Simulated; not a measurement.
# Geometry relaxation of CH$_{7}$BO (part 1 of 2)

The run: geometry relaxation of CH$_{7}$BO. Method and program: RKS B3LYP-D4/cc-pVDZ.

The input holds or restrains some coordinates. It belongs to a series of runs on one base structure; here: pulled along the bonds that form and break, towards end B. Figures and captions count atoms from 1; the log counts them from 0 in places.

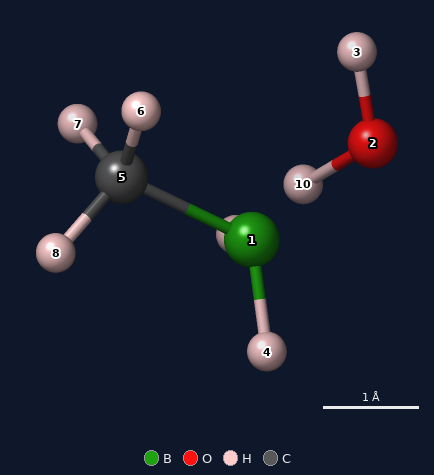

Fig. 1: The input geometry (ball-and-stick view, seen at a tilt; atoms are numbered from 1 in the order of the input).

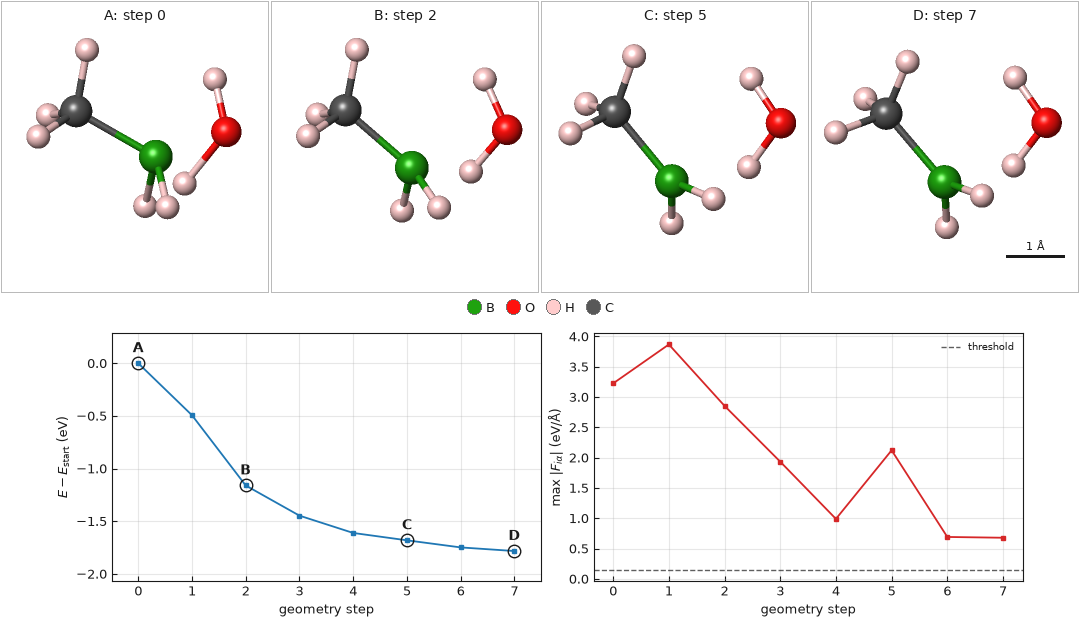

Fig. 2: Frames of the restrained relaxation (ball-and-stick view, seen at a tilt) above the curves, on which the letters mark them (the first geometry is step 0 here and step 1 in the log).

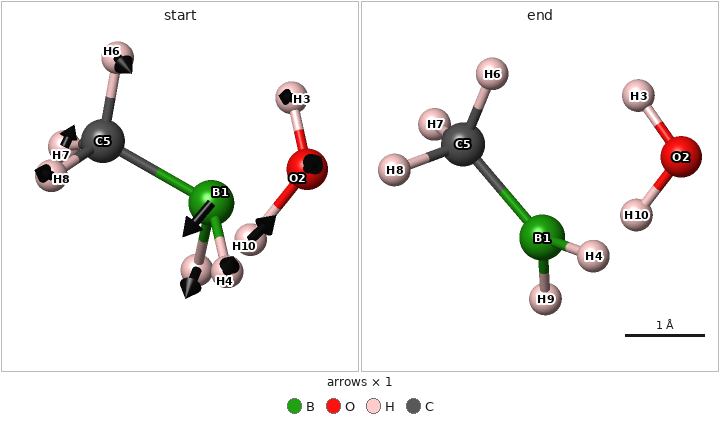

Fig. 3: Before (left) and after (right) the restrained relaxation, at one scale (ball-and-stick view, seen at a tilt). The black arrows give the displacements, at true length. B1 moves most after the best rigid fit: 0.58 Å. Largest moves by element: B 0.58 Å, H 0.54 Å, O 0.42 Å, C 0.05 Å. Distances before and after: B1–H9 1.490 → 1.200 Å, O2–H10 1.233 → 0.988 Å, O2–H3 1.010 → 0.972 Å, B1–C5 1.600 → 1.565 Å. Among the angles that change: H4–B1–H9 96.8° → 117.8°, C5–B1–H9 101.3° → 120.2°, H3–O2–H10 114.8° → 103.3°. The energy falls by 1.783 eV in 7 geometry steps. The largest force component goes from 3.2 to 0.68 eV/Å. (Atoms are counted from 1 in the order of the input.)

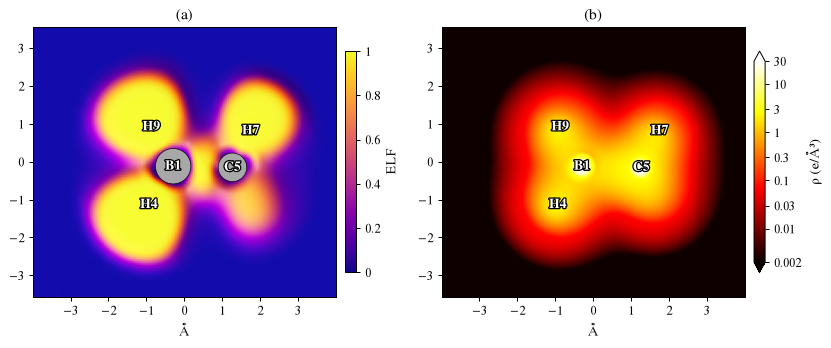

Fig. 4: (a) electron localisation function; (b) electron density on the plane of atoms H4, B1 and C5. Grey discs, where drawn, cover atomic cores. The section cuts through B, H and C sites. C–B (1.57 Å): ρ at the midpoint is about 1.4 e/Å³; the ELF peaks at about 1 between the atoms, as expected for localised, shared-pair bonding.

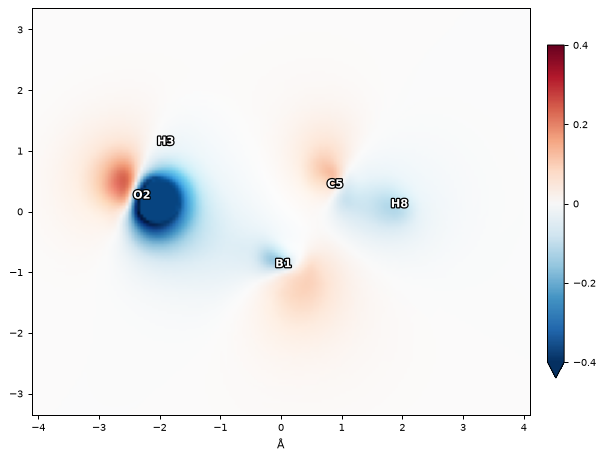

Fig. 5: The HOMO−1 on the plane of atoms B1, C5 and H8 (values in Å⁻³ᐟ²; the overall sign is arbitrary). It lies mainly on O2 (30 %), B1 (20 %), H4 (20 %) and H9 (10 %). Its energy is −8.75 eV.

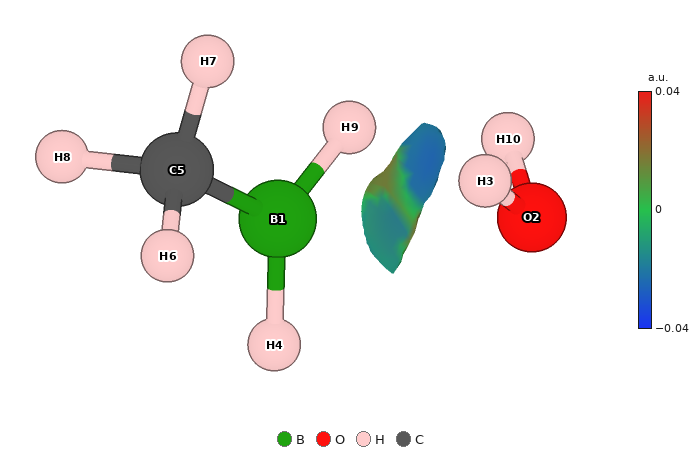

Fig. 6: Non-covalent interaction (NCI) plot: the surface where the reduced density gradient is 0.4, for densities under 0.05 a.u., coloured by sign(λ₂)ρ; seen from the side.

The input and output of the run follow.

### Input file
```yaml
crystal:
  periodic: [false, false, false]
  atoms:
    - { symbol: B, position_ang: [0.0, 0.0, 0.0] }
    - { symbol: O, position_ang: [0.0, 0.0, 1.76] }
    - { symbol: H, position_ang: [-0.9095, -0.2814, 2.0971] }
    - { symbol: H, position_ang: [1.0305, 0.0, -0.595] }
    - { symbol: C, position_ang: [-1.3856, 0.0, -0.8] }
    - { symbol: H, position_ang: [-1.9458, -0.9305, -0.5708] }
    - { symbol: H, position_ang: [-1.9898, 0.8797, -0.4946] }
    - { symbol: H, position_ang: [-1.1839, 0.0508, -1.8903] }
    - { symbol: H, position_ang: [0.0668, 1.4124, 0.4698] }
    - { symbol: H, position_ang: [0.0544, 1.1498, 1.3187] }
basis:
  gaussian: { orbitals: cc-pVDZ }
hamiltonian:
  xc: b3lyp
  dispersion: d4
relax:
  f_tol: 0.15
  max_steps: 25
  restrain:
    - { distance: [0, 8], at: 1.19, k: 30.0 }
    - { distance: [9, 1], at: 1.01, k: 30.0 }
    - { distance: [0, 1], at: 2.61, k: 30.0 }
    - { distance: [9, 8], at: 1.86, k: 30.0 }
output:
  orbitals: {}
```

Command:
```bash
dft run input.yaml --threads 1 --pin off --max-ram 2048MiB --backend cpu --events-out ev --progress --plain --runs-dir out
```

### The program's output
```
The last accepted step is kept in [file] (removed where the run ends without a failure and the disk answers)
Engine: dft, aarch64-unknown-linux-gnu
Functional definition: B3LYP
  parameter a0 = 0.2
  parameter ax = 0.72
  parameter ac = 0.81
  exchange = (1 - a0 - ax)*slater_x + ax*b88_x + a0*exact_x
  correlation = (1 - ac)*vwn_rpa_c + ac*lyp_c
815 factors; integrals over basis functions are off by at most 3.7e-4 eV
mean field evaluation 1: about -3865.7098 eV, gradient 5.6e1 eV
mean field evaluation 2: about -3859.1572 eV, gradient 8.0e1 eV
mean field evaluation 4: about -3872.4554 eV, gradient 2.7e0 eV
mean field evaluation 8: about -3872.4777 eV, gradient 1.7e-2 eV
mean field -3872.47771413 eV, -142.3109311345 hartree, gradient 3.4e-5 eV, S^2 0.000000; 0 other end points of the search recorded, 0 dependent functions left out
the calculation of the forces begins
reference -3872.47793193 eV, -142.3109391385 hartree; 13, 13 occupied and 64, 64 virtual orbitals, 815 factors
relax step   1: F+E_penalty+E_count = -3872.66503912 eV  Δ(F+E_penalty+E_count) = +0.000e0 eV  max|allowed force component| = 3.226e0 eV/Å  E_restraint = 27.08387916 eV  max|allowed force component, restraints' pulls added| = 3.295e1 eV/Å  Δτ_max = 0.0000 Å  (23 SCF iters, accepted)
  distance B 0 - H 8 = 1.4900 Å
  distance H 9 - O 1 = 1.2328 Å
  distance B 0 - O 1 = 1.7600 Å
  distance H 9 - H 8 = 0.8887 Å
these checks for a lower state are left out or cut short: starts, cluster_reference, orbital_swaps, neighbouring_geometries, increment
816 factors; integrals over basis functions are off by at most 9.9e-4 eV
mean field evaluation 16: about -3872.9733 eV, gradient 1.0e0 eV
mean field -3872.97451102 eV, -142.3291880838 hartree, gradient 2.7e-5 eV, S^2 0.000000; 0 other end points of the search recorded, 0 dependent functions left out
the calculation of the forces begins
reference -3872.97472484 eV, -142.3291959414 hartree; 13, 13 occupied and 64, 64 virtual orbitals, 816 factors
relax step   2: F+E_penalty+E_count = -3873.15860782 eV  Δ(F+E_penalty+E_count) = -4.936e-1 eV  max|allowed force component| = 3.868e0 eV/Å  E_restraint = 11.83909707 eV  max|allowed force component, restraints' pulls added| = 1.973e1 eV/Å  Δτ_max = 0.1950 Å  (28 SCF iters, accepted)
  distance B 0 - H 8 = 1.3845 Å
  distance H 9 - O 1 = 1.1519 Å
  distance B 0 - O 1 = 2.0090 Å
  distance H 9 - H 8 = 1.2516 Å
these checks for a lower state are left out or cut short: starts, cluster_reference, orbital_swaps, neighbouring_geometries, increment
816 factors; integrals over basis functions are off by at most 1.3e-3 eV
mean field -3873.64880297 eV, -142.3539678557 hartree, gradient 2.2e-5 eV, S^2 0.000000; 0 other end points of the search recorded, 0 dependent functions left out
the calculation of the forces begins
reference -3873.64901783 eV, -142.3539757518 hartree; 13, 13 occupied and 64, 64 virtual orbitals, 816 factors
relax step   3: F+E_penalty+E_count = -3873.82562256 eV  Δ(F+E_penalty+E_count) = -6.670e-1 eV  max|allowed force component| = 2.855e0 eV/Å  E_restraint = 2.90622179 eV  max|allowed force component, restraints' pulls added| = 9.111e0 eV/Å  Δτ_max = 0.1948 Å  (28 SCF iters, accepted)
  distance B 0 - H 8 = 1.2558 Å
  distance H 9 - O 1 = 1.0233 Å
  distance B 0 - O 1 = 2.2791 Å
  distance H 9 - H 8 = 1.5776 Å
these checks for a lower state are left out or cut short: starts, cluster_reference, orbital_swaps, neighbouring_geometries, increment
815 factors; integrals over basis functions are off by at most 7.6e-4 eV
mean field evaluation 32: about -3873.9414 eV, gradient 1.6e-5 eV
mean field -3873.94142360 eV, -142.3647214654 hartree, gradient 1.6e-5 eV, S^2 0.000000; 0 other end points of the search recorded, 0 dependent functions left out
the calculation of the forces begins
reference -3873.94164092 eV, -142.3647294520 hartree; 13, 13 occupied and 64, 64 virtual orbitals, 815 factors
relax step   4: F+E_penalty+E_count = -3874.11200206 eV  Δ(F+E_penalty+E_count) = -2.864e-1 eV  max|allowed force component| = 1.934e0 eV/Å  E_restraint = 0.10197162 eV  max|allowed force component, restraints' pulls added| = 2.264e0 eV/Å  Δτ_max = 0.1946 Å  (27 SCF iters, accepted)
  distance B 0 - H 8 = 1.1844 Å
  distance H 9 - O 1 = 0.9620 Å
  distance B 0 - O 1 = 2.5507 Å
  distance H 9 - H 8 = 1.8292 Å
these checks for a lower state are left out or cut short: starts, cluster_reference, orbital_swaps, neighbouring_geometries, increment
815 factors; integrals over basis functions are off by at most 8.1e-4 eV
mean field -3874.10518231 eV, -142.3707394872 hartree, gradient 2.5e-5 eV, S^2 0.000000; 0 other end points of the search recorded, 0 dependent functions left out
the calculation of the forces begins
reference -3874.10539591 eV, -142.3707473367 hartree; 13, 13 occupied and 64, 64 virtual orbitals, 815 factors
relax step   5: F+E_penalty+E_count = -3874.27633110 eV  Δ(F+E_penalty+E_count) = -1.643e-1 eV  max|allowed force component| = 9.901e-1 eV/Å  E_restraint = 0.01012786 eV  max|allowed force component, restraints' pulls added| = 1.089e0 eV/Å  Δτ_max = 0.1999 Å  (26 SCF iters, accepted)
  distance B 0 - H 8 = 1.1967 Å
  distance H 9 - O 1 = 0.9983 Å
  distance B 0 - O 1 = 2.5880 Å
  distance H 9 - H 8 = 1.8629 Å
these checks for a lower state are left out or cut short: starts, cluster_reference, orbital_swaps, neighbouring_geometries, increment
815 factors; integrals over basis functions are off by at most 8.0e-4 eV
mean field -3874.17518892 eV, -142.3733121824 hartree, gradient 9.4e-6 eV, S^2 0.000000; 0 other end points of the search recorded, 0 dependent functions left out
the calculation of the forces begins
reference -3874.17540562 eV, -142.3733201461 hartree; 13, 13 occupied and 64, 64 virtual orbitals, 815 factors
```

The B3LYP-D4/cc-pVDZ relaxation behind this (10 atoms in its input) needed 18 s (wall time) on one thread of Arm Neoverse V2, with a peak memory of 0.13 GiB. The host was shared, and the program was a development build.
